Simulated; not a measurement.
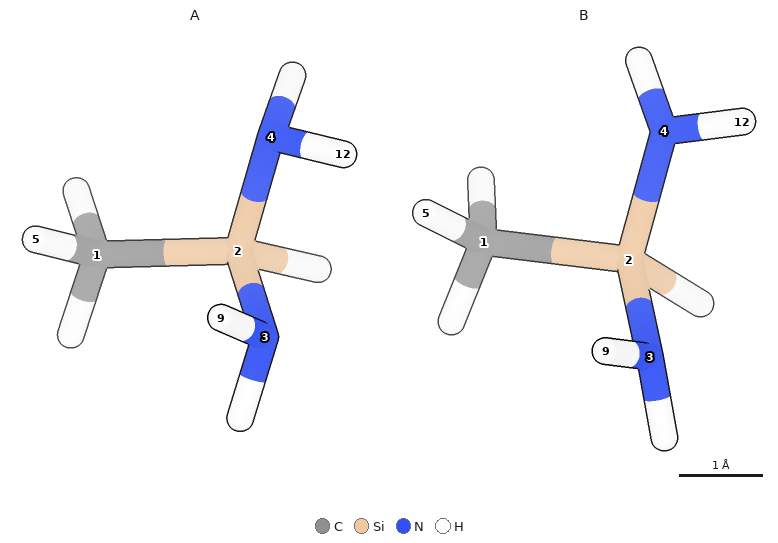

Two geometries of CH8N2Si (coarse preliminary run), drawn at one scale. One is the start of a relaxation, the other its converged end. The picture is a stick view, seen at a tilt.

These are results of an electronic-structure code, RKS PBE-D4/def2-SVP, not measurements. Set-up: force threshold 0.03 eV/Å; at most 200 steps.

Which one is relaxed?

Answer. Structure B is the relaxed one. The start comes from a force field. Over 9 accepted moves (10 points after the start) the energy falls by 1.069 eV. The largest force component goes from 3.6 to 0.015 eV/Å. The line search rejected the trial step at point 3 of the run, counted from 0. The largest move after the best rigid fit is that of an H atom, 0.56 Å. By element the largest moves are H 0.56 Å, N 0.27 Å, C 0.18 Å, Si 0.14 Å. Among the contacts that change: C–Si 1.770 → 1.891 Å, N–Si 1.650 → 1.742 Å, H–Si 1.428 → 1.517 Å, H–N 1.080 → 1.023 Å. Among the angles between lasting bonds that change: Si–N–H 103.8° → 119.0°, Si–N–H 105.7° → 118.3°, N–Si–N 93.3° → 105.8°.

Time and hardware: a run of the calculation behind this (12 atoms in its input) took 12 s (wall time) on 4 threads of Arm Neoverse V2. Command: `dft run in.yaml --threads 4 --pin off --events-out ev --progress --plain --max-ram 10444MiB`. The host was shared, so the time is rough. The program was a development build.
